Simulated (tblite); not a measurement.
## Geometry relaxation, with input and output: C6H14OSi (part 2 of 2)

The same run, continued: C6H14OSi, SMILES C=C(O[SiH3])C(C)(C)C; GFN2-xTB geometry optimisation, gas phase (tblite 0.8.0). 

Geometry of the input (Å):
```
C  0.6848  -1.8535  0.0448
C  0.4100  -0.5780  0.3199
O  1.3134  0.1522  1.1066
Si 2.9429  0.4103  0.6090
C  -0.8332  0.0981  -0.1563
C  -0.5594  1.2854  -1.0313
C  -1.5126  0.6183  1.0985
C  -1.7549  -0.8369  -0.8489
H  1.6061  -2.2683  0.4443
H  0.0246  -2.4768  -0.5433
H  2.9138  1.3334  -0.5282
H  3.6682  0.9947  1.7626
H  3.6260  -0.8374  0.2560
H  0.5244  1.5431  -1.1437
H  -1.0646  1.1411  -2.0073
H  -1.0443  2.1664  -0.5459
H  -0.8612  1.4413  1.5185
H  -1.6114  -0.1766  1.8561
H  -2.4574  1.0752  0.7785
H  -2.1331  -1.6165  -0.1288
H  -2.6533  -0.2530  -1.1740
H  -1.2394  -1.3431  -1.6878
```

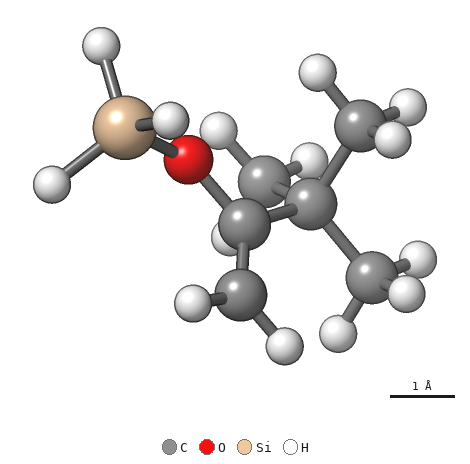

The geometry at step 148 of the log (ball-and-stick view, seen at a tilt).

Trajectory as extended XYZ, continued
```
22
Properties=species:S:1:pos:R:3:forces:R:3 step=84 energy=-702.76860
C     0.6918   -1.9095   -0.1215   -0.0010   0.0110   0.0160
C     0.4433   -0.6399    0.1610   -0.0070  -0.0130   0.0190
O     1.3643    0.1461    0.7757    0.0040  -0.0280   0.0020
Si    2.9463    0.4417    0.6121   -0.0110   0.0070   0.0020
C    -0.8538    0.1025   -0.1142    0.0060   0.0030  -0.0080
C    -0.5334    1.2635   -1.0645    0.0010   0.0060  -0.0100
C    -1.3911    0.6547    1.2119    0.0010  -0.0020   0.0000
C    -1.9134   -0.7935   -0.7532   -0.0030  -0.0010   0.0010
H     1.6487   -2.3414    0.1146   -0.0050  -0.0020  -0.0200
H    -0.0362   -2.5530   -0.5740    0.0210   0.0120   0.0090
H     3.1668    1.2230   -0.6083    0.0100  -0.0060  -0.0010
H     3.1721    1.1978    1.8356   -0.0030   0.0090  -0.0120
H     3.7749   -0.7637    0.5429   -0.0170  -0.0040   0.0090
H     0.1993    1.9305   -0.6173    0.0060  -0.0030  -0.0040
H    -0.1307    0.8821   -2.0012   -0.0030   0.0130   0.0000
H    -1.4343    1.8337   -1.2796   -0.0060   0.0010   0.0000
H    -0.6563    1.3051    1.6787    0.0090  -0.0010   0.0010
H    -1.6145   -0.1608    1.8963   -0.0010  -0.0060   0.0050
H    -2.3024    1.2230    1.0393    0.0030   0.0090   0.0000
H    -2.1839   -1.6102   -0.0894    0.0150  -0.0170   0.0070
H    -2.8077   -0.2071   -0.9510   -0.0140   0.0010  -0.0080
H    -1.5602   -1.2053   -1.6949   -0.0030   0.0090  -0.0080
22
Properties=species:S:1:pos:R:3:forces:R:3 step=106 energy=-702.77200
C     0.7008   -1.9017   -0.1457    0.0030  -0.0070  -0.0130
C     0.4438   -0.6405    0.1617   -0.0160   0.0140  -0.0040
O     1.3559    0.1421    0.7924    0.0120  -0.0030   0.0030
Si    2.9373    0.4353    0.6219    0.0190  -0.0080   0.0010
C    -0.8533    0.1012   -0.1113   -0.0280   0.0110   0.0040
C    -0.5365    1.2626   -1.0630    0.0030   0.0080   0.0050
C    -1.3837    0.6590    1.2152   -0.0060   0.0040   0.0070
C    -1.9145   -0.7957   -0.7458   -0.0180  -0.0080  -0.0080
H     1.6579   -2.3369    0.0796    0.0200   0.0030   0.0040
H    -0.0213   -2.5358   -0.6180   -0.0100  -0.0170  -0.0080
H     3.1782    1.1268   -0.6481    0.0030  -0.0100   0.0050
H     3.1406    1.2791    1.7903    0.0040   0.0060  -0.0060
H     3.7590   -0.7768    0.6511    0.0000   0.0120   0.0110
H     0.1818    1.9397   -0.6079    0.0040   0.0120  -0.0010
H    -0.1150    0.8867   -1.9930   -0.0030  -0.0100  -0.0160
H    -1.4430    1.8186   -1.2921    0.0040   0.0020   0.0060
H    -0.6294    1.2796    1.6923   -0.0090  -0.0050   0.0010
H    -1.6416   -0.1531    1.8920    0.0030  -0.0010  -0.0090
H    -2.2722    1.2617    1.0390    0.0030  -0.0030   0.0100
H    -2.1297   -1.6524   -0.1121   -0.0020   0.0120   0.0020
H    -2.8350   -0.2302   -0.8780    0.0120  -0.0030  -0.0020
H    -1.5903   -1.1498   -1.7213    0.0010  -0.0100   0.0060
22
Properties=species:S:1:pos:R:3:forces:R:3 step=127 energy=-702.77939
C     0.7445   -1.8582   -0.2402   -0.0110  -0.0060   0.0080
C     0.4516   -0.6223    0.1327   -0.0160   0.0130   0.0060
O     1.3490    0.1634    0.7802    0.0000   0.0140  -0.0080
Si    2.9446    0.4052    0.6568    0.0150  -0.0060   0.0210
C    -0.8630    0.1038   -0.1056   -0.0080  -0.0150  -0.0020
C    -0.5668    1.2754   -1.0531    0.0010  -0.0110  -0.0040
C    -1.3816    0.6438    1.2327   -0.0020  -0.0020   0.0000
C    -1.9271   -0.7988   -0.7288   -0.0030   0.0030  -0.0140
H     1.7205   -2.2698   -0.0473   -0.0340   0.0030  -0.0060
H     0.0321   -2.4935   -0.7275    0.0160  -0.0050  -0.0020
H     3.2727    0.7927   -0.7174    0.0300   0.0020   0.0110
H     3.0893    1.4835    1.6263   -0.0010  -0.0200  -0.0290
H     3.7329   -0.7761    1.0178   -0.0040   0.0130   0.0010
H     0.1911    1.9257   -0.6224   -0.0150   0.0010  -0.0120
H    -0.2028    0.9029   -2.0095   -0.0040   0.0170   0.0170
H    -1.4684    1.8592   -1.2270    0.0060  -0.0150   0.0020
H    -0.6091    1.2203    1.7354   -0.0160   0.0020  -0.0120
H    -1.6779   -0.1787    1.8808    0.0170   0.0090   0.0080
H    -2.2451    1.2845    1.0665    0.0020  -0.0090   0.0160
H    -2.1459   -1.6457   -0.0816    0.0190   0.0200  -0.0260
H    -2.8444   -0.2302   -0.8695    0.0070  -0.0080   0.0120
H    -1.6068   -1.1679   -1.7001    0.0020  -0.0020   0.0140
22
Properties=species:S:1:pos:R:3:forces:R:3 step=148 energy=-702.79493
C     0.7692   -1.8000   -0.3290   -0.0310  -0.0090  -0.0290
C     0.4671   -0.5685    0.0526    0.0330   0.0160   0.0240
O     1.3704    0.2495    0.6460    0.0340   0.0190  -0.0470
Si    2.9873    0.3419    0.7158   -0.0460  -0.0630  -0.0070
C    -0.8798    0.1198   -0.1241    0.0430   0.0100   0.0670
C    -0.6600    1.3212   -1.0519    0.0180   0.0430   0.0270
C    -1.3544    0.6180    1.2474   -0.0070  -0.0120   0.0540
C    -1.9353   -0.8062   -0.7263    0.0180   0.0040   0.0210
H     1.7598   -2.2000   -0.1986   -0.0060   0.0450   0.0520
H     0.0440   -2.4462   -0.7801   -0.0040  -0.0310  -0.0260
H     3.5671    0.2909   -0.6272    0.0020   0.0120  -0.0180
H     3.1018    1.6473    1.3473    0.0280   0.0160   0.0220
H     3.5836   -0.7332    1.5152   -0.0490   0.0180   0.0020
H     0.0719    1.9966   -0.6172    0.0340   0.0160  -0.0090
H    -0.2930    0.9920   -2.0213   -0.0250  -0.0030  -0.0230
H    -1.5891    1.8693   -1.1907   -0.0200  -0.0330  -0.0270
H    -0.6001    1.2521    1.7096   -0.0110  -0.0330  -0.0550
H    -1.5389   -0.2284    1.9064   -0.0230   0.0150   0.0100
H    -2.2735    1.1937    1.1493    0.0220  -0.0510  -0.0240
H    -2.1102   -1.6659   -0.0844    0.0020   0.0010   0.0170
H    -2.8729   -0.2643   -0.8337    0.0170  -0.0110  -0.0130
H    -1.6254   -1.1601   -1.7061   -0.0280   0.0300  -0.0180
22
Properties=species:S:1:pos:R:3:forces:R:3 step=169 energy=-702.80741
C     0.7855   -1.7681   -0.3283    0.0040   0.0010   0.0070
C     0.4901   -0.5146   -0.0192   -0.0300   0.0050  -0.0240
O     1.4090    0.3513    0.4709   -0.0150  -0.0160  -0.0030
Si    3.0053    0.2991    0.7399    0.0250   0.0090  -0.0010
C    -0.8767    0.1396   -0.1502   -0.0280   0.0020   0.0060
C    -0.7350    1.3685   -1.0579    0.0000  -0.0120   0.0010
C    -1.3220    0.5842    1.2490   -0.0090   0.0030   0.0120
C    -1.9245   -0.8041   -0.7398    0.0040  -0.0070  -0.0070
H     1.7850   -2.1432   -0.1932    0.0020   0.0000  -0.0100
H     0.0568   -2.4527   -0.7145    0.0100   0.0110   0.0080
H     3.7428    0.0349   -0.4986   -0.0090   0.0050   0.0140
H     3.1882    1.6552    1.2383    0.0130  -0.0110  -0.0030
H     3.3566   -0.7227    1.7289   -0.0060   0.0010   0.0020
H     0.0164    2.0466   -0.6612   -0.0070  -0.0030  -0.0100
H    -0.4338    1.0627   -2.0579   -0.0020   0.0170  -0.0030
H    -1.6830    1.8985   -1.1247    0.0120  -0.0120  -0.0030
H    -0.6107    1.2930    1.6649    0.0100  -0.0110   0.0070
H    -1.3862   -0.2742    1.9147   -0.0040   0.0010   0.0030
H    -2.2991    1.0598    1.2003    0.0010   0.0040  -0.0070
H    -2.0711   -1.6739   -0.1037    0.0060   0.0220   0.0030
H    -2.8756   -0.2816   -0.8276    0.0260  -0.0080   0.0120
H    -1.6284   -1.1390   -1.7308   -0.0020  -0.0010  -0.0030
22
Properties=species:S:1:pos:R:3:forces:R:3 step=190 energy=-702.80875
C     0.7934   -1.7558   -0.3454   -0.0020  -0.0020  -0.0010
C     0.4940   -0.5033   -0.0361    0.0050   0.0010  -0.0010
O     1.4161    0.3667    0.4412    0.0000   0.0040   0.0060
Si    3.0053    0.2916    0.7505   -0.0050   0.0040   0.0000
C    -0.8775    0.1425   -0.1526    0.0010   0.0030   0.0000
C    -0.7525    1.3717   -1.0624   -0.0030   0.0000   0.0010
C    -1.3139    0.5834    1.2507    0.0010   0.0030   0.0010
C    -1.9221   -0.8099   -0.7321    0.0010   0.0030   0.0010
H     1.7967   -2.1251   -0.2250    0.0060   0.0010   0.0000
H     0.0641   -2.4448   -0.7210   -0.0050  -0.0070  -0.0050
H     3.7674   -0.0161   -0.4616    0.0030   0.0000  -0.0010
H     3.2093    1.6543    1.2201    0.0010  -0.0010   0.0000
H     3.3059   -0.7135    1.7725   -0.0010  -0.0010   0.0020
H    -0.0164    2.0655   -0.6645   -0.0010  -0.0070   0.0000
H    -0.4411    1.0724   -2.0613   -0.0020  -0.0010   0.0030
H    -1.7100    1.8829   -1.1352    0.0020   0.0010  -0.0010
H    -0.5786    1.2588    1.6805    0.0020   0.0020  -0.0020
H    -1.4128   -0.2810    1.9044   -0.0010   0.0010  -0.0020
H    -2.2724    1.0956    1.2030    0.0010  -0.0020   0.0000
H    -2.0524   -1.6795   -0.0931   -0.0010  -0.0010  -0.0020
H    -2.8781   -0.2961   -0.8066   -0.0010   0.0010   0.0020
H    -1.6349   -1.1412   -1.7268   -0.0030  -0.0020  -0.0010
```

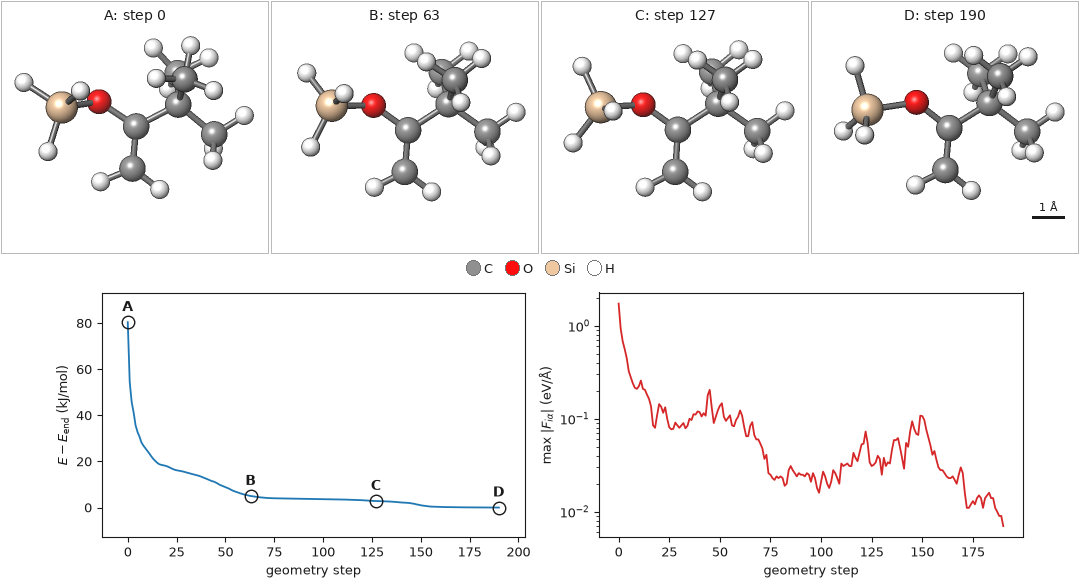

Frames of the relaxation (ball-and-stick view, seen at a tilt) above the curves, on which the letters mark them (steps are counted from 0).

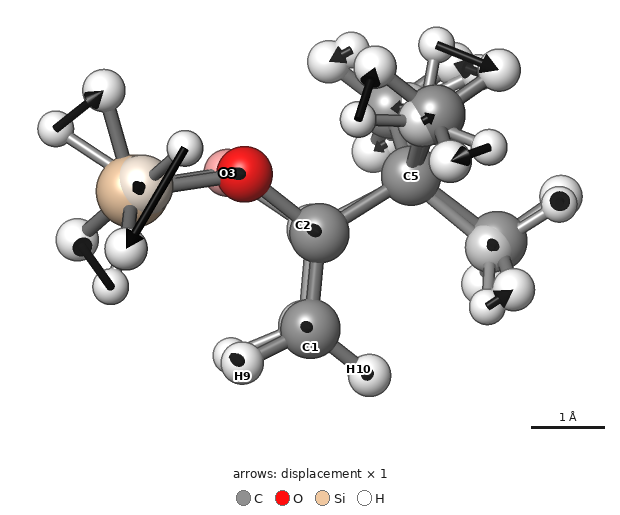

Start (faint) and end (solid) with the displacements as black arrows, at true length (ball-and-stick view, seen at a tilt). The two geometries are laid on each other by the best rigid fit. Over 190 geometry steps the energy falls by 80.4 kJ/mol. The largest force component goes from 1.7 to 0.007 eV/Å. H11 moves most after the best rigid fit: 1.61 Å. By element the largest moves are H 1.61 Å, O 0.69 Å, C 0.40 Å, Si 0.22 Å. Distances before and after: O3–Si4 1.723 → 1.621 Å, C2–O3 1.403 → 1.355 Å, C7–H17 1.131 → 1.087 Å, C5–C8 1.484 → 1.528 Å. Among the angles that change: C2–O3–Si4 121.7° → 134.8°, O3–Si4–H12 107.3° → 99.0°, O3–C2–C5 118.6° → 111.6°. (Atoms are counted from 1 in the order of the input.)

Key numbers

| quantity | value |
| --- | --- |
| outcome | converged |
| total energy | −702.8087 eV |
| hardware | 1 CPU thread, shared host |
| wall time | 2.6 s |
| peak memory | 0.18 GiB |

Hardware: one thread of Arm Neoverse N1. The machine was shared with other jobs.
